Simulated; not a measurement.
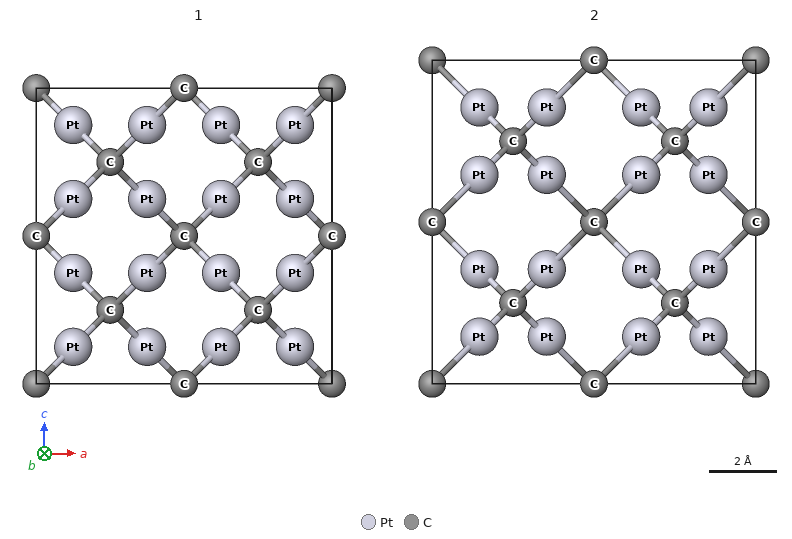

Two geometries of a crystal of Pt2C (a generated structure, set up in F-43m) (coarse preliminary run), drawn at one scale. One is the start of a relaxation, the other its converged end. A ball-and-stick model of the conventional cell (4 times the calculation's cell), seen along the b axis. Lengths and directions refer to the drawn axes.

The calculation used DFT PBE, scalar-relativistic, plane waves, PAW. Settings: plane-wave cutoff 420 eV; k-point mesh 4 × 4 × 4; occupations gaussian; smearing width 0.1 eV; no spin polarisation; cell and atoms relaxed; force threshold 0.04 eV/Å; at most 70 steps.

> Which one is relaxed?

Structure 1 is the relaxed one. The largest moves relative to the cell, 0.32 Å, are those of Pt atoms. C stays in place. Cell: a = b = c 9.705 → 8.871 Å (−8.6 %). Volume −23.6 %. Near-neighbour distances that change, for instance: C–Pt 2.451 → 1.921 Å, C–Pt 1.751 → 1.920 Å. The space group (tolerance 0.01 Å) goes from F-43m (No. 216) to Fd-3m (No. 227). Over 3 accepted moves (4 points after the start) the energy falls by 936 meV per atom. The largest force component goes from 4.1 to 0.0053 eV/Å. Pressure: 1.48 GPa at the start and 0.02 GPa at the end. At 1 point the geometry stayed and the basis and grid were re-selected for the new cell (energy shift of 2.6 meV per atom at most each time).

Cost: the PBE cell relaxation behind this (6 atoms in its input) took 35 s of wall time on one thread of Arm Neoverse V1, with a peak memory of 0.43 GiB. Launch command: `dft run input.yaml --threads 1 --pin off --max-ram 2560MiB --backend cpu --events-out ev --progress --plain --runs-dir out`. The host was shared, so the time is rough. The program was a development build.
